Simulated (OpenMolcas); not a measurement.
# Run report: GeH3, excited-state calculation (part 1 of 3)

GeH3, multiplicity 2, computed with CASPT2/6-31G** (OpenMolcas 26.06).

The geometry comes from this level: PBE0-D4/def2-TZVP.

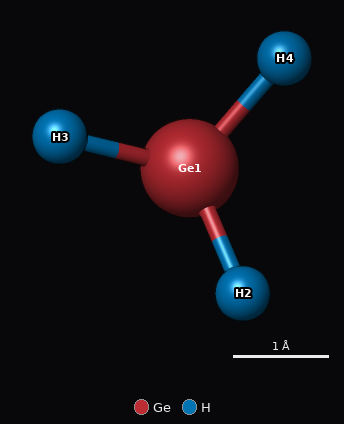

*The structure as given in the input (ball-and-stick view, seen on its broad side; atoms are numbered from 1 in the order of the input). Sticks mark near contacts.*

Bond lengths as drawn: Ge–H 1.54 Å.

Key numbers:

| quantity | value |
| --- | --- |
| outcome | converged |
| total energy | −2076.831960 hartree |
| CASSCF energy | −2076.783926 hartree |
| basis functions | 50 |
| hardware | 1 thread of AMD EPYC (Zen 3), 176 GiB of memory available, shared host |
| wall time | 3.3 s |
| peak memory | 0.38 GiB |

Remarks:

Settings chosen away from the usual ones: rthr set to [1e-06, 0.01, 0.001] (from default).

Input file:
```
* GeH3 CASPT2
&GATEWAY
XBAS
Ge.6-31G**
H.6-31G**
End of Basis
ZMAT
Ge1
H2 1 1.539089
H3 1 1.539135 2 111.11836
H4 1 1.539106 2 111.11762 3 124.27885
End of ZMAT
&SEWARD
&RASSCF
FileOrb
$CurrDir/step2.RasOrb
Spin
2
Nactel
3 0 0
Inactive
16
Ras2
3
CIRoot
2 2 1
Thrs
1e-06 0.01 0.001
OrbListing
NoCore
&CASPT2
XMultistate
all
IPEA
0
Imaginary
0.1
```

Command:
```bash
export MOLCAS_MEM=1860
pymolcas step11.inp > step11.log
```

Log:
```
--- Start Module: gateway ---

                                              &GATEWAY

                       available to each process: 1.9 GB of memory, 1 thread

++    Symmetry information:
      ---------------------

                    Character Table for C1

                             E
                    a        1  x, y, xy, Rz, z, xz, Ry, yz, Rx, I
--

++    Basis set information:
      ----------------------

      Basis set label: GE.6-31G**.....

      Electronic valence basis set:
      ------------------
      Associated Effective Charge  32.000000 au
      Associated Actual Charge     32.000000 au
      Nuclear Model: Point charge

      Shell  nPrim  nBasis  Cartesian Spherical Contaminant
         s      22       5        X
         p      16       4        X
         d       5       3        X

      Basis set label: H.6-31G**.....

      Electronic valence basis set:
      ------------------
      Associated Effective Charge   1.000000 au
      Associated Actual Charge      1.000000 au
      Nuclear Model: Point charge

      Shell  nPrim  nBasis  Cartesian Spherical Contaminant
         s       4       2        X
         p       1       1        X
--

++    Molecular structure info:
      -------------------------

                    ************************************************
                    **** Cartesian Coordinates / bohr, angstrom ****
                    ************************************************

     Center  Label                x              y              z                     x              y              z
        1      GE1              0.000000       0.000000       0.000000              0.000000       0.000000       0.000000
        2      H2               0.000000       0.000000       2.908457              0.000000       0.000000       1.539089
        3      H3               2.713200       0.000000      -1.047936              1.435764       0.000000      -0.554544
        4      H4              -1.528110      -2.241903      -1.047881             -0.808641      -1.186364      -0.554515

                    ***************************************
                    *    InterNuclear Distances / bohr    *
                    ***************************************

               1 GE1           2 H2            3 H3            4 H4
    1 GE1      0.000000
    2 H2       2.908457        0.000000
    3 H3       2.908544        4.797343        0.000000
    4 H4       2.908489        4.797276        4.797379        0.000000

                    *******************************************
                    *    InterNuclear Distances / angstrom    *
                    *******************************************

               1 GE1           2 H2            3 H3            4 H4
    1 GE1      0.000000
    2 H2       1.539089        0.000000
    3 H3       1.539135        2.538645        0.000000
    4 H4       1.539106        2.538609        2.538664        0.000000

                    **************************************
                    *    Valence Bond Angles / degree    *
                    **************************************
                          Atom centers                 Phi
                      2 H2       1 GE1      3 H3       111.12
                      2 H2       1 GE1      4 H4       111.12
                      3 H3       1 GE1      4 H4       111.12
--

            Nuclear Potential Energy             33.63209307 au

--- Stop Module: gateway /rc=_RC_ALL_IS_WELL_ ---

--- Start Module: seward ---

                                              &SEWARD

                       available to each process: 1.9 GB of memory, 1 thread

               SEWARD will generate:
                  Multipole Moment integrals up to order  2
                  Kinetic Energy integrals
                  Nuclear Attraction integrals (point charge)
                  One-Electron Hamiltonian integrals
                  Velocity integrals
                  Orbital angular momentum around (  0.0155  -0.0294   0.0106 )
                  Velocity quadrupole around (  0.0155  -0.0294   0.0106 )
                  Two-Electron Repulsion integrals

                   Integrals are discarded if absolute value <: 1.00E-14
                   Integral cutoff threshold is set to       <: 1.00E-16

            Nuclear Potential Energy             33.63209307 au

      Basis set specifications :
      Symmetry species         a
      Basis functions           50

--- Stop Module: seward /rc=_RC_ALL_IS_WELL_ ---
--- Module seward spent 1 second ---

--- Start Module: rasscf ---

                                              &RASSCF

                       available to each process: 1.9 GB of memory, 1 thread

      Header of the ONEINT file:
      --------------------------

      OrdInt status: non-squared

      Cartesian coordinates in angstrom:
      -----------------------------------------------------
      No.  Label        X            Y            Z
      -----------------------------------------------------
       1   GE1        0.00000000   0.00000000   0.00000000
       2   H2         0.00000000   0.00000000   1.53908900
       3   H3         1.43576381   0.00000000  -0.55454380
       4   H4        -0.80864122  -1.18636419  -0.55451480
      -----------------------------------------------------
      Nuclear repulsion energy =   33.63209307

++    Wave function specifications:
      -----------------------------

      Number of closed shell electrons          32
      Number of electrons in active shells       3
      Max number of holes in RAS1 space          0
      Max nr of electrons in RAS3 space          0
      Number of inactive orbitals               16
      Number of active orbitals                  3
      Number of secondary orbitals              31
      Spin quantum number                      0.5
      State symmetry                             1
--

++    Orbital specifications:
      -----------------------

      Symmetry species                           1
                                                 a
      Frozen orbitals                            0
      Inactive orbitals                         16
      Active orbitals                            3
      RAS1 orbitals                              0
      RAS2 orbitals                              3
      RAS3 orbitals                              0
      Secondary orbitals                        31
      Deleted orbitals                           0
      Number of basis functions                 50
--

++    CI expansion specifications:
      ----------------------------

      Number of CSFs                             8
      Number of determinants                     9
      Number of root(s) required                 2
      Root chosen for geometry opt.              2
      CI roots used                              1     2
      weights                                0.500 0.500
      highest root included in the CI            2
      max. size of the explicit Hamiltonian      8
--

++    Optimization specifications:
      ----------------------------

      RASSCF algorithm: Conventional
      Maximum number of macro iterations       200
      Maximum number of SX iterations          100
      Threshold for RASSCF energy            1.000E-06
      Threshold for max MO rotation          1.000E-02
      Threshold for max BLB element          1.000E-03
      Level shift parameter                  5.000E-01
      Make Quasi-Newton update
--

      The MO-coefficients are taken from the file:
      step2.RasOrb
      Title: RASSCF average (pseudo-natural) orbitals

      Total molecular charge    0.00

      ************************************************************************************************************************
      *                                            Wave function control section                                             *
      ************************************************************************************************************************

                                         RASSCF iterations: Energy and convergence statistics
                                         ----------------------------------------------------

          iter iter root      energy       change     param      element    value   shift minimum  type update hh:mm:ss
 Nr of preliminary CI iterations:   1
      Total energies have been shifted. Add                -2000.00 au
        1   1    4    0   -76.67818536    0.00E+00  -1.20E-05   15  20 1 -2.60E-06   0.33   0.00    SX    NO    0:00:00
        2   1    3    0   -76.67818536   -8.82E-11  -7.48E-06   16  19 1 -1.15E-06   0.33   0.00    SX    NO    0:00:00
        3   1    3    0   -76.67818536   -2.55E-11  -4.79E-06   16  19 1 -7.23E-07   0.33   0.00    SX    NO    0:00:00
        4   1    3    0   -76.67818536   -1.05E-11  -3.08E-06   16  19 1 -4.72E-07   0.33   0.00    SX    NO    0:00:00
      Convergence after  4 iterations
        5   1    3    0   -76.67818536   -3.64E-12  -3.08E-06   16  19 1 -3.19E-07   0.33   0.00    SX    NO    0:00:00

      ************************************************************************************************************************
                                                      Wave function printout:
                       occupation of active orbitals, and spin coupling of open shells (u,d: Spin up or down)
      ************************************************************************************************************************

      Note: transformation to natural orbitals
      has been made, which may change the order of the CSFs.

      printout of CI-coefficients larger than  0.05 for root  1
      energy=   -2076.783926
      conf/sym  111     Coeff  Weight
             1  2u0   0.79709 0.63535
             2  u20  -0.58542 0.34272
             4  udu  -0.07881 0.00621
             6  uud   0.07165 0.00513
             8  0u2   0.08831 0.00780

      printout of CI-coefficients larger than  0.05 for root  2
      energy=   -2076.572445
      conf/sym  111     Coeff  Weight
             1  2u0  -0.57707 0.33301
             2  u20  -0.79562 0.63301
             3  20u   0.06289 0.00395
             4  udu  -0.07443 0.00554
             5  02u  -0.13829 0.01912
             8  0u2  -0.05900 0.00348

      Natural orbitals and occupation numbers for root  1
      sym 1:   1.977742   1.000468   0.021790

      Natural orbitals and occupation numbers for root  2
      sym 1:   1.001196   1.975254   0.023550

      ************************************************************************************************************************
      *                                                    Final results                                                     *
      ************************************************************************************************************************

++    Final optimization conditions:
      ------------------------------

      Average CI energy                           -2076.67818536
      RASSCF energy for state  2                  -2076.57244510
      Super-CI energy                                -0.00000000
      RASSCF energy change                           -0.00000000
      Max change in MO coefficients               4.620E-06
      Max non-diagonal density matrix element    -3.079E-06
      Maximum BLB matrix element                 -3.192E-07
      (orbital pair  16,  19 in symmetry   1)
      Norm of electronic gradient            7.209E-02
--

      Final state energy(ies):
      ------------------------

::    RASSCF root number  1 Total energy:  -2076.78392562
::    RASSCF root number  2 Total energy:  -2076.57244510

++    Molecular orbitals:
      -------------------

      Pseudonatural active orbitals and approximate occupation numbers

      Molecular orbitals for symmetry species 1: a

      Orbital                 1         2         3         4         5         6         7         8         9        10
      Energy          -405.2552  -52.1842  -46.2761  -46.2752  -46.2747   -7.2075   -5.1839   -5.1796   -5.1783   -1.6360
      Occ. No.           2.0000    2.0000    2.0000    2.0000    2.0000    2.0000    2.0000    2.0000    2.0000    2.0000
```
